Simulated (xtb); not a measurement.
# GFN0-xTB run of C2H6CdS (CdMe(SMe))

What is the vertical singlet–triplet gap of C2H6CdS (CdMe(SMe)) at GFN0-xTB? 

Program for the calculation: xtb 6.7.1.

12 further runs of the same task are left out: 12 set aside as unsound or not needed.

## (1) The molecule

C2H6CdS: 10 atoms, total charge 0, spin state singlet. SMILES: `C[S][Cd][CH3]`. Geometry: a GFN2-xTB relaxation, a rough one for these elements and not checked as a minimum.

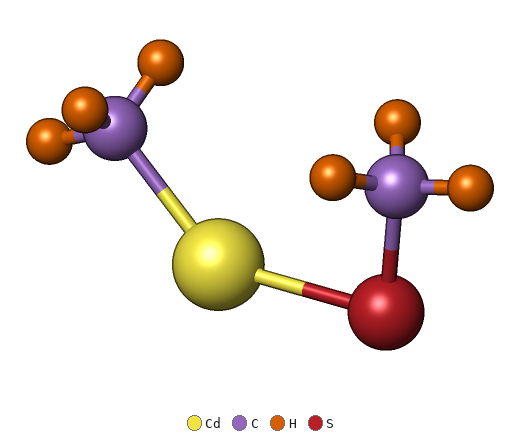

The structure, seen from a chosen angle (cadmium yellow, carbon purple, hydrogen orange, sulfur red).

## (2) Energy and forces at GFN0-xTB

Input file in.coord:

```
$coord angs
     0.7218900    -1.3835200     0.2884700  Cd
     0.1523800    -0.3753700     2.1537700  C
    -0.9226700    -0.1960500     2.1265000  H
     0.6748000     0.5795700     2.2096900  H
     0.3908300    -0.9597400     3.0359400  H
     0.5006700    -1.0454100    -2.1433400  S
    -0.2671100     0.6050000    -1.9323200  C
    -1.1887500     0.5222800    -1.3519300  H
    -0.4996700     0.9637600    -2.9307500  H
     0.4376200     1.2894900    -1.4560400  H
$end
```

Command:

```console
$ xtb --gfn 0 --grad -P 1 -- in.coord | tee run.log
```

The program printed (excerpt; [...] marks lines left out):

```text
* xtb version 6.7.1
[...]
          :  # basis functions                  34          :
[...]
          :  # electrons                        22          :
[...]
 Zeroth order Hamiltonian       ...        0 min,  0.000 sec ( 13.129%)
[...]
         ::                     SUMMARY                     ::
         :::::::::::::::::::::::::::::::::::::::::::::::::::::
         :: total energy             -11.680616377614 Eh    ::
         :: gradient norm              0.009854831472 Eh/a0 ::
         :: HOMO-LUMO gap              3.003092711664 eV    ::
         ::.................................................::
         :: H0 energy                -11.792134541453 Eh    ::
         :: repulsion energy           0.126552188136 Eh    ::
         :: electrostat energy        -0.012707081385 Eh    ::
         :: -> Gsolv                   0.000000000000 Eh    ::
         ::    -> Gsasa                0.000000000000 Eh    ::
         ::    -> Gshift               0.000000000000 Eh    ::
         :: dispersion energy         -0.002326942912 Eh    ::
         :: short-range corr.          0.000000000000 Eh    ::
         :: add. restraining           0.000000000000 Eh    ::
         :: total charge               0.000000000000 e     ::
         :::::::::::::::::::::::::::::::::::::::::::::::::::::
[...]
        11        2.0000           -0.4057055             -11.0398 (HOMO)
        12                         -0.2953438              -8.0367 (LUMO)
[...]
     #   Z          covCN         q      C6AA      α(0)
     1  48 Cd       1.678    -0.024   231.965    28.886
     2   6 C        3.602    -0.368    32.415     8.315
     3   1 H        0.925     0.125     1.575     1.963
     4   1 H        0.925     0.125     1.574     1.962
     5   1 H        0.925     0.128     1.554     1.949
     6  16 S        1.799    -0.001   138.576    19.848
     7   6 C        3.760    -0.366    31.733     8.127
     8   1 H        0.924     0.129     1.546     1.945
     9   1 H        0.925     0.125     1.575     1.963
    10   1 H        0.924     0.128     1.547     1.945
[...]
     #   Z sym  total        # sym  WBO       # sym  WBO       # sym  WBO
 ---------------------------------------------------------------------------
     1  48 Cd   1.742 --     2 C    0.800     6 S    0.720
     2   6 C    3.900 --     5 H    0.962     4 H    0.946     3 H    0.945
                             1 Cd   0.800     6 S    0.245
     3   1 H    0.981 --     2 C    0.945
     4   1 H    0.981 --     2 C    0.946
     5   1 H    0.980 --     2 C    0.962
     6  16 S    2.005 --     7 C    1.007     1 Cd   0.720     2 C    0.245
     7   6 C    3.961 --     6 S    1.007     9 H    0.974    10 H    0.961
                             8 H    0.959
     8   1 H    0.984 --     7 C    0.959
     9   1 H    0.983 --     7 C    0.974
    10   1 H    0.984 --     7 C    0.961
 ---------------------------------------------------------------------------
[...]
          | TOTAL ENERGY              -11.680616377614 Eh   |
          | GRADIENT NORM               0.009854831472 Eh/α |
          | HOMO-LUMO GAP               3.003092711664 eV   |
           -------------------------------------------------
[...]
```

Standard error:

```text
normal termination of xtb
```

Wall time 0.051 s (1 thread of AMD EPYC 7R13 (Zen 3), shared host).

## (3) The triplet at the same level

Input file struc.tmol:

```
$coord
      1.364174392106     -2.614473887942      0.545129295171  cd
      0.287956466870     -0.709346495401      4.070035435435  c
     -1.743593603408     -0.370480806733      4.018502604017  h
      1.275187188897      1.095228570049      4.175708920324  h
      0.738561661287     -1.813645750848      5.737095130796  h
      0.946129178816     -1.975538587945     -4.050325591955  s
     -0.504764745149      1.143284305399     -3.651555585137  c
     -2.246411930649      0.986966160370     -2.554777439665  h
     -0.944239452692      1.821242449869     -5.538314839747  h
      0.826981946659      2.436782940444     -2.751516826500  h
$end
```

Command:

```console
$ xtb struc.tmol --gfn 0 --json --uhf 2 --grad > out.txt
```

The program printed (excerpt; [...] marks lines left out):

```text
* xtb version 6.7.1
[...]
          :  # basis functions                  34          :
[...]
          :  # electrons                        22          :
[...]
 Zeroth order Hamiltonian       ...        0 min,  0.000 sec ( 12.851%)
[...]
         ::                     SUMMARY                     ::
         :::::::::::::::::::::::::::::::::::::::::::::::::::::
         :: total energy             -11.570579855707 Eh    ::
         :: gradient norm              0.078196935576 Eh/a0 ::
         :: HOMO-LUMO gap              2.108032378405 eV    ::
         ::.................................................::
         :: H0 energy                -11.682098019543 Eh    ::
         :: repulsion energy           0.126552188133 Eh    ::
         :: electrostat energy        -0.012707081385 Eh    ::
         :: -> Gsolv                   0.000000000000 Eh    ::
         ::    -> Gsasa                0.000000000000 Eh    ::
         ::    -> Gshift               0.000000000000 Eh    ::
         :: dispersion energy         -0.002326942912 Eh    ::
         :: short-range corr.          0.000000000000 Eh    ::
         :: add. restraining           0.000000000000 Eh    ::
         :: total charge               0.000000000000 e     ::
         :::::::::::::::::::::::::::::::::::::::::::::::::::::
[...]
        12        1.0000           -0.2953438              -8.0367 (HOMO)
        13                         -0.2178751              -5.9287 (LUMO)
[...]
     #   Z          covCN         q      C6AA      α(0)
     1  48 cd       1.678    -0.024   231.965    28.886
     2   6 c        3.602    -0.368    32.415     8.315
     3   1 h        0.925     0.125     1.575     1.963
     4   1 h        0.925     0.125     1.574     1.962
     5   1 h        0.925     0.128     1.554     1.949
     6  16 s        1.799    -0.001   138.576    19.848
     7   6 c        3.760    -0.366    31.733     8.127
     8   1 h        0.924     0.129     1.546     1.945
     9   1 h        0.925     0.125     1.575     1.963
    10   1 h        0.924     0.128     1.547     1.945
[...]
          | TOTAL ENERGY              -11.570579855707 Eh   |
          | GRADIENT NORM               0.078196935576 Eh/α |
          | HOMO-LUMO GAP               2.108032378405 eV   |
           -------------------------------------------------
[...]
```

Standard error:

```text
normal termination of xtb
```

Wall time 0.043 s (1 thread of AMD EPYC 7R13 (Zen 3), shared host).

## (4) Outcome

At GFN0-xTB:

| quantity | value |
| --- | --- |
| singlet: total energy | -11.68062 Eh |
| singlet: dipole moment | 3.21 D |
| singlet: HOMO energy | -11.04 eV |
| singlet: LUMO energy | -8.04 eV |
| singlet: HOMO–LUMO gap | 3.00 eV |
| singlet: dispersion energy | -6.11 kJ/mol |
| singlet: largest force on an atom | 0.249 eV/Å |
| singlet: mean polarisability (D4 model) | 76.9 bohr³ |
| triplet: total energy | -11.57058 Eh |
| triplet: dipole moment | 7.28 D |
| triplet: HOMO energy (partly filled) | -8.04 eV |
| triplet: LUMO energy | -5.93 eV |
| triplet: dispersion energy | -6.11 kJ/mol |
| triplet: largest force on an atom | 2.601 eV/Å |
| triplet: mean polarisability (D4 model) | 76.9 bohr³ |
| vertical energy of the triplet above the singlet | 2.994 eV |

**Reading.** The method runs without spin polarisation, so open shells lack the exchange term that lowers high spin: such gaps come out too high and can have the wrong sign. At this shape the triplet lies 2.99 eV (69 kcal/mol) above the singlet.
